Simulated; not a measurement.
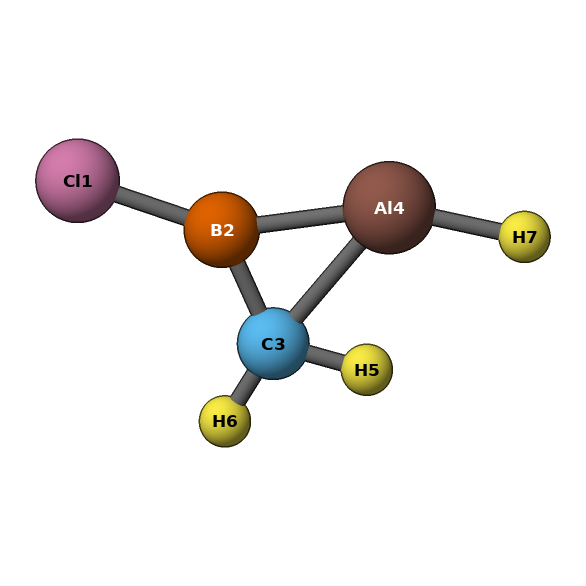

The questions are on Mulliken charges. The geometry was computed by an optimisation with PBE0-D4/def2-TZVP. No frequency run is at hand to confirm it as a minimum. Properties computed with RKS PBE0-D4/def2-TZVP.

List the Mulliken charges.

```json
{"atom": "Cl1", "value (e)": "−0.15"}
{"atom": "B2", "value (e)": "0.08"}
{"atom": "C3", "value (e)": "−0.34"}
{"atom": "Al4", "value (e)": "0.13"}
{"atom": "H5", "value (e)": "0.18"}
{"atom": "H6", "value (e)": "0.15"}
{"atom": "H7", "value (e)": "−0.06"}
```

Mulliken values depend strongly on the basis set and can even reverse the polarity of a bond.

Timing: the PBE0-D4/def2-TZVP relaxation behind this (7 atoms in its input) took 73 s on 2 threads of Arm Neoverse V1. The host was shared with other jobs. The program was a development build.
